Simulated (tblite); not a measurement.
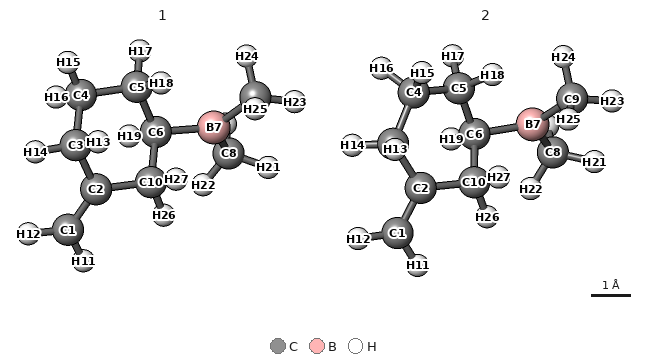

Two geometries of C9H17B, drawn at one scale. One is the start of a relaxation, the other its converged end. The picture is a ball-and-stick view, seen from a free direction.

These are results of tblite 0.8.0, GFN2-xTB geometry optimisation, gas phase, not measurements. 

Which one is relaxed?

Answer. Structure 1 is the relaxed one. After 87 geometry steps the energy has fallen by 1.246 eV. The atom that moves furthest after the best rigid fit is an H atom (1.05 Å). Largest moves by element: H 1.05 Å, C 0.37 Å, B 0.15 Å. Some distances before and after: C–C 1.464 → 1.531 Å, C–C 1.503 → 1.549 Å, C–H 1.139 → 1.093 Å, C–H 1.117 → 1.094 Å. Among the angles between lasting bonds that change: C–C–B 107.0° → 115.6°, C–C–C 118.6° → 110.4°, C–C–C 121.3° → 113.7°. Groups turn about C–C by about 55°, C–C by about 45°, C–C by about 40°.

Run time: the GFN2-xTB geometry optimisation behind this (27 atoms in its input) took 1.4 s of wall time on one thread of Arm Neoverse N1, with a peak memory of 0.18 GiB. The host was shared, so the time is rough.
